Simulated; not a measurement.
```yaml
atoms:
  - { symbol: B, position_ang: [0.6220, -0.2167, 1.0123] }
  - { symbol: C, position_ang: [-0.0575, 0.3638, -0.2741] }
  - { symbol: C, position_ang: [-0.9558, -0.6138, -1.0235] }
  - { symbol: S, position_ang: [1.7536, 0.7041, 2.0849] }
  - { symbol: H, position_ang: [1.7110, 1.8422, 1.3749] }
  - { symbol: F, position_ang: [0.3863, -1.4696, 1.3936] }
  - { symbol: H, position_ang: [0.7317, 0.7443, -0.9349] }
  - { symbol: H, position_ang: [-0.6232, 1.2582, 0.0171] }
  - { symbol: H, position_ang: [-1.4008, -0.1494, -1.9060] }
  - { symbol: H, position_ang: [-0.3975, -1.4918, -1.3551] }
  - { symbol: H, position_ang: [-1.7696, -0.9714, -0.3892] }
```

The reactant side of a reaction path; geometry: PBE0-D4/def2-TZVP.

Method: RKS PBE0-D4/def2-TZVPP.

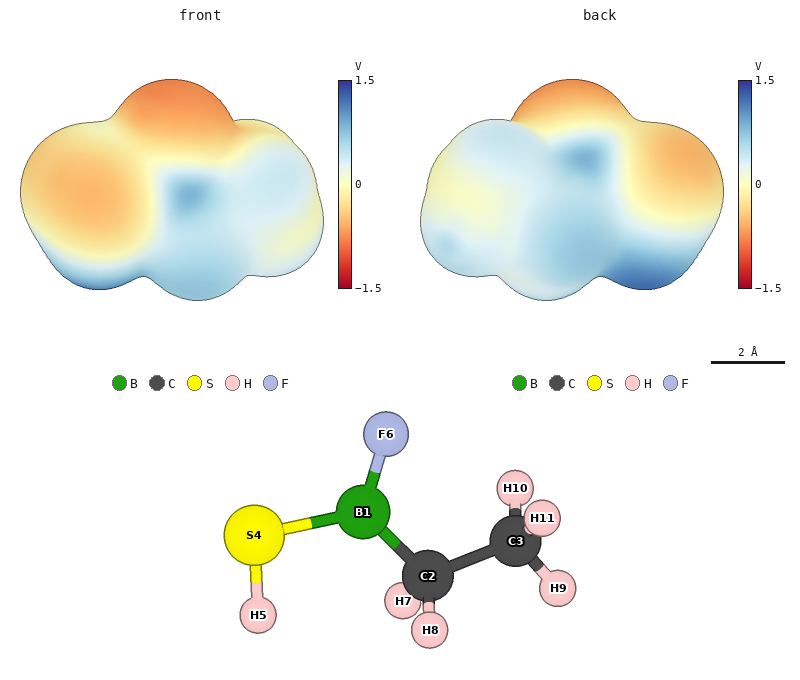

C₂H₆BFS. The electrostatic potential painted on the density surface at 0.001 e/bohr³, seen from the front and from behind; red is negative and blue positive. The bare structure is drawn below in the same view.

**Describe the electrostatic potential map.**

The most negative region (about −0.8 V) lies over F6, the most positive (about +1.2 V) over H5.

Time and hardware: the PBE0-D4/def2-TZVPP run behind this (11 atoms in its input) took 2.5 s (wall time) on 4 threads of Arm Neoverse V2. Command: `dft run in.yaml --threads 4 --pin off --events-out ev --progress --plain --max-ram 9574MiB`. The host was shared, so the time is rough. The program was a development build.
